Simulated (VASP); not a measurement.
**How precision settings and smearing change a VASP run on SiO2 (Cristobalite)**

A convergence test on SiO2 (Cristobalite): the precision settings and smearing. The series runs use LDA. The precision settings tried: PREC = Low; PREC = Medium; PREC = Normal; PREC = Single; PREC = Accurate; LREAL = Auto; ADDGRID = .TRUE.; LASPH = .TRUE.. The smearing tried: ISMEAR = 0, SIGMA = 0.01; ISMEAR = 0, SIGMA = 0.05; ISMEAR = 0, SIGMA = 0.1; ISMEAR = 0, SIGMA = 0.2; ISMEAR = 0, SIGMA = 0.5; ISMEAR = 1, SIGMA = 0.01; ISMEAR = 1, SIGMA = 0.05; ISMEAR = 1, SIGMA = 0.1; ISMEAR = 1, SIGMA = 0.2; ISMEAR = 1, SIGMA = 0.5; ISMEAR = -5. The start is a cell from a database of measured crystal structures.

Program: VASP 6.6.1. Level of theory: LDA; plane waves and PAW (Si, O). Results are calculated unless marked as measured.

The database entry behind the starting cell lists a temperature of 340 K, so it need not match the best structure at ambient conditions.

## Step 1: Starting point

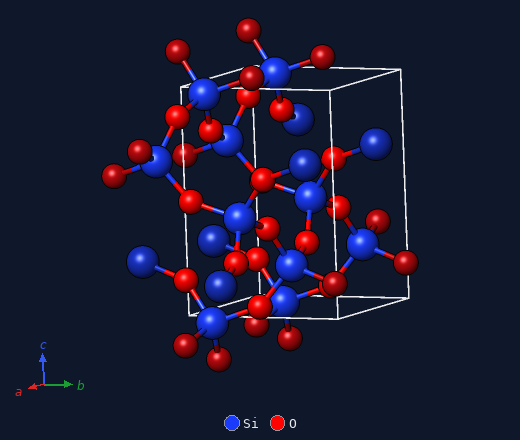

Start, viewed slightly off an axis; silicon blue, oxygen red. 2×1×1 cells are drawn. Some periodic images of atoms are drawn too.

Structure file:

```xyz
12
Lattice="4.9820 0.0000 0.0000 0.0000 4.9820 0.0000 0.0000 0.0000 6.9630" Properties=species:S:1:pos:R:3 pbc="T T T"
Si    1.4895    1.4895    0.0000
Si    1.0015    3.9805    1.7408
Si    3.4925    3.4925    3.4815
Si    3.9805    1.0015    5.2222
O     1.1951    0.5155    1.2403
O     1.9755    3.6861    2.9811
O     3.7869    4.4665    4.7218
O     3.0065    1.2959    6.4626
O     3.6861    1.9755    3.9819
O     4.4665    3.7869    2.2412
O     1.2959    3.0065    0.5004
O     0.5155    1.1951    5.7227
```

## Step 2: Precision settings: PREC = Low

PREC sets the FFT grids, and LREAL, ADDGRID and LASPH trade speed for accuracy. LDA, the lowest rung, knows the local density alone.

INCAR reads:

```
SYSTEM = SiO2
PREC = Low
ENCUT = 520
EDIFF = 1E-06
NELM = 100
ISMEAR = -1
SIGMA = 0.05
LREAL = .FALSE.
ALGO = Normal
GGA = CA
NBANDS = 44
LORBIT = 11
LWAVE = .FALSE.
LCHARG = .FALSE.
KPAR = 4
NCORE = 2
ISIF = 2
```

POSCAR reads:

```
SiO2
1.0
    4.9820000000      0.0000000000      0.0000000000
    0.0000000000      4.9820000000      0.0000000000
    0.0000000000      0.0000000000      6.9630000000
Si O
4 8
Direct
    0.2989700000      0.2989700000      0.0000000000
    0.2010300000      0.7989700000      0.2500000000
    0.7010300000      0.7010300000      0.5000000000
    0.7989700000      0.2010300000      0.7500000000
    0.2398900000      0.1034700000      0.1781300000
    0.3965300000      0.7398900000      0.4281300000
    0.7601100000      0.8965300000      0.6781300000
    0.6034700000      0.2601100000      0.9281300000
    0.7398900000      0.3965300000      0.5718700000
    0.8965300000      0.7601100000      0.3218700000
    0.2601100000      0.6034700000      0.0718700000
    0.1034700000      0.2398900000      0.8218700000
```

KPOINTS reads:

```
Automatic mesh
0
Gamma
4 4 3
0 0 0
```

The projector-augmented-wave data sets are Si and O (PBE family, release 64).

The run is started by

```sh
> mpirun -np 8 vasp_std
```

The program printed:

```text
[banner, memory and clock lines left out]
running    8 mpi-ranks, on    1 nodes
 distrk:  each k-point on    2 cores,    4 groups
 distr:  one band on    2 cores,    1 groups

 POSCAR found type information on POSCAR SiO
 POSCAR found :  2 types and      12 ions
|                                                                             |
|               ----> ADVICE to this user running VASP <----                  |
|                                                                             |
|     You enforced a specific xc type in the INCAR file but a different       |
|     [... a line on the potential file left out ...]
|     I HOPE YOU KNOW WHAT YOU ARE DOING!                                     |
|                                                                             |

 LDA part: xc-table for (Slater(with rela. corr.)+CA(PZ))
 , standard interpolation
 POSCAR, INCAR and KPOINTS ok, starting setup
 FFT: planning ... GRIDC
 FFT: planning ... GRID_SOFT
 FFT: planning ... GRID
 WAVECAR not read
 entering main loop
       N       E                     dE             d eps       ncg     rms          rms(c)
DAV:   1     0.402259188007E+03    0.40226E+03   -0.32790E+04  1064   0.132E+03
DAV:   2    -0.835374153410E+02   -0.48580E+03   -0.47071E+03  1356   0.312E+02
DAV:   3    -0.115663417548E+03   -0.32126E+02   -0.31972E+02  1280   0.854E+01
DAV:   4    -0.116091604078E+03   -0.42819E+00   -0.42734E+00  1344   0.108E+01
DAV:   5    -0.116099239176E+03   -0.76351E-02   -0.76299E-02  1260   0.141E+00    0.275E+01
DAV:   6    -0.103827572426E+03    0.12272E+02   -0.47250E+01  1220   0.313E+01    0.129E+01
DAV:   7    -0.103611463835E+03    0.21611E+00   -0.12562E+00  1216   0.474E+00    0.483E+00
DAV:   8    -0.103493872740E+03    0.11759E+00   -0.75684E-02  1308   0.162E+00    0.178E+00
DAV:   9    -0.103476922933E+03    0.16950E-01   -0.27081E-02  1320   0.975E-01    0.252E-01
DAV:  10    -0.103478152764E+03   -0.12298E-02   -0.36565E-03  1232   0.286E-01    0.111E-01
DAV:  11    -0.103478056283E+03    0.96481E-04   -0.11763E-03  1272   0.174E-01    0.229E-02
DAV:  12    -0.103478056883E+03   -0.60030E-06   -0.32094E-05  1220   0.297E-02    0.846E-03
DAV:  13    -0.103478059130E+03   -0.22474E-05   -0.81723E-06  1160   0.128E-02    0.354E-03
DAV:  14    -0.103478059375E+03   -0.24456E-06   -0.25454E-07   900   0.275E-03
   1 F= -.10347806E+03 E0= -.10347806E+03  d E =-.166778E-10
```

It took 4.8 s on 8 MPI ranks of AMD EPYC 9R45, shared host; peak memory 0.93 GiB.

The logs omit lines about the potential files and the build; timing stands in the text.

Parts of OUTCAR (step 2):

```text
ion  position               nearest neighbor table
   1  0.299  0.299  0.000-   5 1.60  12 1.60  11 1.61   8 1.61   2 3.08   4 3.08   2 3.08   4 3.08

  LATTYP: Found a simple tetragonal cell.
 ALAT       =     4.9820000000
 C/A-ratio  =     1.3976314733

 Subroutine GETGRP returns: Found  8 space group operations
 (whereof  2 operations were pure point group operations)

The static configuration has the point symmetry C_2 .
 The point group associated with its full space group is D_4 .

 Found     12 irreducible k-points:

   k-points           NKPTS =     12   k-points in BZ     NKDIM =     12   number of bands    NBANDS=     44

   dimension x,y,z NGX =    28 NGY =   28 NGZ =   40
   dimension x,y,z NGXF=    30 NGYF=   30 NGZF=   42

   ENCUT  =  520.0 eV  38.22 Ry    6.18 a.u.   9.26  9.26 12.95*2*pi/ulx,y,z

   NELECT =      64.0000    total number of electrons

 k-points in reciprocal lattice and weights: Automatic mesh
   0.00000000  0.00000000  0.00000000       0.021
   0.25000000  0.00000000  0.00000000       0.083
   0.50000000  0.00000000  0.00000000       0.042
   0.25000000  0.25000000  0.00000000       0.083
   0.50000000  0.25000000  0.00000000       0.083
   0.50000000  0.50000000  0.00000000       0.021
   0.00000000  0.00000000  0.33333333       0.042
   0.25000000  0.00000000  0.33333333       0.167
   0.50000000  0.00000000  0.33333333       0.083
   0.25000000  0.25000000  0.33333333       0.167
   0.50000000  0.25000000  0.33333333       0.167
   0.50000000  0.50000000  0.33333333       0.042

 average (electrostatic) potential at core
       1 -87.1528       2 -87.1527       3 -87.1528       4 -87.1527       5 -73.4071
       6 -73.4080       7 -73.4071       8 -73.4080       9 -73.4080      10 -73.4071
      11 -73.4080      12 -73.4071

 E-fermi :   0.8936

 k-point     1 :       0.0000    0.0000    0.0000
  band No.  band energies     occupation
    ...
     28      -1.4203      2.00000
     29      -0.8889      2.00000
     30      -0.4915      2.00000
     31      -0.4913      2.00000
     32      -0.2303      2.00000
     33       5.2879      0.00000
     34       8.3695      0.00000
     35       8.3696      0.00000
     36       8.7967      0.00000
     37       8.7968      0.00000
    ...

 k-point     2 :       0.2500    0.0000    0.0000
  band No.  band energies     occupation
    ...
     28      -1.3403      2.00000
     29      -0.9495      2.00000
     30      -0.7009      2.00000
     31      -0.5513      2.00000
     32      -0.4181      2.00000
     33       5.9095      0.00000
     34       8.5062      0.00000
     35       8.5400      0.00000
     36       8.8404      0.00000
     37       8.9450      0.00000
    ...

 k-point     3 :       0.5000    0.0000    0.0000
  band No.  band energies     occupation
    ...
     28      -1.2603      2.00000
     29      -0.8885      2.00000
     30      -0.8883      2.00000
     31      -0.6991      2.00000
     32      -0.6991      2.00000
     33       7.3215      0.00000
     34       7.3217      0.00000
     35       8.7914      0.00000
     36       8.7916      0.00000
     37       9.3234      0.00000
    ...

  Total        1.6787381      1.6787381      2.2839506      0.0000000      0.0000000      0.0000000
  in kB       15.5628702     15.5628702     21.1735385      0.0000000      0.0000000      0.0000000
  external PRESSURE =      17.4330930 kB  Pullay stress =       0.0000000 kB

  energy-cutoff  :      520.00
  volume of cell :      172.82
      direct lattice vectors                 reciprocal lattice vectors
     4.982000000  0.000000000  0.000000000     0.200722601  0.000000000  0.000000000
     0.000000000  4.982000000  0.000000000     0.000000000  0.200722601  0.000000000
     0.000000000  0.000000000  6.963000000     0.000000000  0.000000000  0.143616257

 POSITION                                       TOTAL-FORCE (eV/Angst)
 -----------------------------------------------------------------------------------
      1.48947      1.48947      0.00000         0.130600      0.130600      0.000000
      1.00153      3.98047      1.74075        -0.130600      0.130600      0.000000
      3.49253      3.49253      3.48150        -0.130600     -0.130600      0.000000
      3.98047      1.00153      5.22225         0.130600     -0.130600      0.000000
      1.19513      0.51549      1.24032        -0.072882     -0.053827      0.177099
      1.97551      3.68613      2.98107         0.053827     -0.072882      0.177099
      3.78687      4.46651      4.72182         0.072882      0.053827      0.177099
      3.00649      1.29587      6.46257        -0.053827      0.072882      0.177099
      3.68613      1.97551      3.98193        -0.072882      0.053827     -0.177099
      4.46651      3.78687      2.24118         0.053827      0.072882     -0.177099
      1.29587      3.00649      0.50043         0.072882     -0.053827     -0.177099
      0.51549      1.19513      5.72268        -0.053827     -0.072882     -0.177099
 -----------------------------------------------------------------------------------
    total drift:                               -0.000197      0.000197      0.000000

  FREE ENERGIE OF THE ION-ELECTRON SYSTEM (eV)
  ---------------------------------------------------
  free  energy   TOTEN  =      -103.4780593750 eV

  energy  without entropy=     -103.4780593750  energy(sigma->0) =     -103.47805937

 total charge
# of ion       s       p       d       tot
------------------------------------------
    1        0.650   1.026   0.000   1.676
    2        0.650   1.026   0.000   1.676
    3        0.650   1.026   0.000   1.676
    4        0.650   1.026   0.000   1.676
    5        1.538   3.692   0.000   5.229
    6        1.538   3.692   0.000   5.229
    7        1.538   3.692   0.000   5.229
    8        1.538   3.692   0.000   5.229
    9        1.538   3.692   0.000   5.229
   10        1.538   3.692   0.000   5.229
   11        1.538   3.692   0.000   5.229
   12        1.538   3.692   0.000   5.229
--------------------------------------------------
tot         14.902  33.638   0.000  48.540

[... 3 further parts left out ...]
```

The gap is read on the k-mesh alone, so it is an upper bound where the band edges lie off the mesh. The PAW data sets were made with PBE, though LDA sets exist; this is a small mismatch.

A gap read on the k-mesh alone can miss the band edges.

Numbers from this step:

* SCF cycles: 14
* electrons: 64
* bands: 44
* irreducible k-points: 12
* symmetry operations: 8
* free energy (TOTEN): -103.4781 eV
* Fermi energy: 0.8936 eV
* pressure: 1.743 GPa
* metallic: no
* valence top at k: 0, 0, 0
* conduction bottom at k: 0, 0, 0
* least direct gap at k: 0, 0, 0
* gap on the k-mesh: 5.518 eV
* least direct gap on the k-mesh: 5.518 eV

The series starts at -8.6232 eV an atom and 1.74 GPa, after 14 cycles in 4.8 s.

## Step 3: Precision settings: PREC = Medium

INCAR: that of step 2 with these lines changed.

```diff
@@ -1,3 +1,3 @@
 SYSTEM = SiO2
-PREC = Low
+PREC = Medium
 ENCUT = 520
```

POSCAR is that of step 2.

KPOINTS is that of step 2.

The run is started by

```sh
> mpirun -np 8 vasp_std
```

The program printed:

```text
[banner, memory and clock lines left out]
running    8 mpi-ranks, on    1 nodes
[...]
[... a notice as in an earlier step ...]

 LDA part: xc-table for (Slater(with rela. corr.)+CA(PZ))
 , standard interpolation
 POSCAR, INCAR and KPOINTS ok, starting setup
[...]
entering main loop
       N       E                     dE             d eps       ncg     rms          rms(c)
DAV:   1     0.402274987290E+03    0.40227E+03   -0.32790E+04  1064   0.132E+03
DAV:   2    -0.835172143277E+02   -0.48579E+03   -0.47070E+03  1356   0.312E+02
DAV:   3    -0.115643273887E+03   -0.32126E+02   -0.31972E+02  1280   0.854E+01
DAV:   4    -0.116071467473E+03   -0.42819E+00   -0.42735E+00  1344   0.108E+01
[...]
DAV:  12    -0.103461963066E+03   -0.60769E-06   -0.32075E-05  1212   0.297E-02    0.846E-03
DAV:  13    -0.103461965315E+03   -0.22489E-05   -0.81634E-06  1160   0.127E-02    0.354E-03
DAV:  14    -0.103461965559E+03   -0.24480E-06   -0.25430E-07   904   0.275E-03
   1 F= -.10346197E+03 E0= -.10346197E+03  d E =-.167410E-10
```

The job ended after 4.8 s (8 MPI ranks; peak memory 1 GiB; 30 s of CPU time).

Parts of OUTCAR (step 3):

```text
  Total        1.6581089      1.6581089      2.2664413      0.0000000      0.0000000      0.0000000
  in kB       15.3716253     15.3716253     21.0112177      0.0000000      0.0000000      0.0000000
  external PRESSURE =      17.2514894 kB  Pullay stress =       0.0000000 kB

 POSITION                                       TOTAL-FORCE (eV/Angst)
 -----------------------------------------------------------------------------------
      1.48947      1.48947      0.00000         0.130301      0.130301     -0.000000
      1.00153      3.98047      1.74075        -0.130301      0.130301     -0.000000
      3.49253      3.49253      3.48150        -0.130301     -0.130301     -0.000000
      3.98047      1.00153      5.22225         0.130301     -0.130301     -0.000000
      1.19513      0.51549      1.24032        -0.053545     -0.038962      0.177107
      1.97551      3.68613      2.98107         0.038962     -0.053545      0.177107
      3.78687      4.46651      4.72182         0.053545      0.038962      0.177107
      3.00649      1.29587      6.46257        -0.038962      0.053545      0.177107
      3.68613      1.97551      3.98193        -0.053545      0.038962     -0.177107
      4.46651      3.78687      2.24118         0.038962      0.053545     -0.177107
      1.29587      3.00649      0.50043         0.053545     -0.038962     -0.177107
      0.51549      1.19513      5.72268        -0.038962     -0.053545     -0.177107
 -----------------------------------------------------------------------------------
    total drift:                                0.000028     -0.000028     -0.000000

  FREE ENERGIE OF THE ION-ELECTRON SYSTEM (eV)
  ---------------------------------------------------
  free  energy   TOTEN  =      -103.4619655594 eV

  energy  without entropy=     -103.4619655594  energy(sigma->0) =     -103.46196556

[... 2 parts as in an earlier step ...]

[... 1 further part left out ...]
[key lines of the parts left out:]
E-fermi :   0.8934
```

Against the first of the series the energy moves by +1.34 meV an atom and the pressure by -0.02 GPa, after 14 cycles in 4.8 s.

## Step 4: Precision settings: PREC = Normal

INCAR: that of step 3 with these lines changed.

```diff
@@ -1,3 +1,3 @@
 SYSTEM = SiO2
-PREC = Medium
+PREC = Normal
 ENCUT = 520
```

POSCAR is that of step 3.

KPOINTS is that of step 3.

The run is started by

```sh
> mpirun -np 8 vasp_std
```

The program printed:

```text
[... set-up lines as in an earlier step ...]
 entering main loop
       N       E                     dE             d eps       ncg     rms          rms(c)
DAV:   1     0.402275173002E+03    0.40228E+03   -0.32790E+04  1064   0.132E+03
DAV:   2    -0.835168111798E+02   -0.48579E+03   -0.47070E+03  1356   0.312E+02
DAV:   3    -0.115642881391E+03   -0.32126E+02   -0.31972E+02  1280   0.854E+01
DAV:   4    -0.116071075570E+03   -0.42819E+00   -0.42735E+00  1344   0.108E+01
[...]
DAV:  12    -0.103461475185E+03   -0.60681E-06   -0.32078E-05  1212   0.297E-02    0.846E-03
DAV:  13    -0.103461477434E+03   -0.22489E-05   -0.81629E-06  1160   0.127E-02    0.354E-03
DAV:  14    -0.103461477679E+03   -0.24517E-06   -0.25429E-07   904   0.275E-03
   1 F= -.10346148E+03 E0= -.10346148E+03  d E =-.167719E-10
```

It took 5 s on 8 MPI ranks; peak memory 1.2 GiB.

From OUTCAR (step 4):

```text
  Total        1.6496484      1.6496484      2.2579809      0.0000000      0.0000000      0.0000000
  in kB       15.2931912     15.2931912     20.9327847      0.0000000      0.0000000      0.0000000
  external PRESSURE =      17.1730557 kB  Pullay stress =       0.0000000 kB

 POSITION                                       TOTAL-FORCE (eV/Angst)
 -----------------------------------------------------------------------------------
      1.48947      1.48947      0.00000         0.130179      0.130179      0.000000
      1.00153      3.98047      1.74075        -0.130179      0.130179      0.000000
      3.49253      3.49253      3.48150        -0.130179     -0.130179      0.000000
      3.98047      1.00153      5.22225         0.130179     -0.130179      0.000000
      1.19513      0.51549      1.24032        -0.053476     -0.043075      0.176722
      1.97551      3.68613      2.98107         0.043075     -0.053476      0.176722
      3.78687      4.46651      4.72182         0.053476      0.043075      0.176722
      3.00649      1.29587      6.46257        -0.043075      0.053476      0.176722
      3.68613      1.97551      3.98193        -0.053476      0.043075     -0.176722
      4.46651      3.78687      2.24118         0.043075      0.053476     -0.176722
      1.29587      3.00649      0.50043         0.053476     -0.043075     -0.176722
      0.51549      1.19513      5.72268        -0.043075     -0.053476     -0.176722
 -----------------------------------------------------------------------------------
    total drift:                               -0.000000      0.000000     -0.000000

  FREE ENERGIE OF THE ION-ELECTRON SYSTEM (eV)
  ---------------------------------------------------
  free  energy   TOTEN  =      -103.4614776793 eV

  energy  without entropy=     -103.4614776793  energy(sigma->0) =     -103.46147768

[... 2 parts as in an earlier step ...]

[... 1 further part left out ...]
[key lines of the parts left out:]
E-fermi :   0.8934
```

Against the first of the series the energy moves by +1.38 meV an atom and the pressure by -0.03 GPa, after 14 cycles in 5 s.

(Part 1 of 4 ends here.)

[Lines on the potential files, build, host, timing and source positions are cut from VASP's logs without a mark.]

[Logs are printed without paths, hosts, clocks, repeated set-up lines and the standing remarks that a program may print on its own settings, such as how far it seeks lower states.]

[Hosts, paths, dates, database ids (printed as entryN), source tags and the programs' standing remarks are cut or masked in the printed files.]

[A measured line is paired with the nearest computed mode of its activity, which favours agreement.]

[In band tables of VASP the shares of atoms and orbitals are scaled to a sum of 1 inside the atoms' spheres.]
